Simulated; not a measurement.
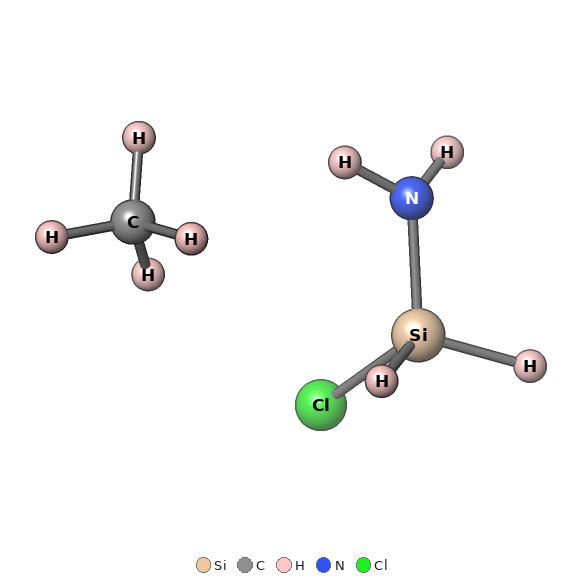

Atoms fade into the background with distance from the viewer. The computed structure is the end point of a PBE0-D4/def2-TZVP optimisation.

> Which symmetry elements does this geometry have?

It has no symmetry element but the identity, so the point group is C1. The group has 1 operation. The geometry is chiral, and symmetry allows a dipole moment.

Time and hardware: the PBE0-D4/def2-TZVP run behind this (12 atoms in its input) took 2.6 min on 4 threads of Intel Xeon Platinum 8488C. The host was shared, so the time is rough. The program was a development build.
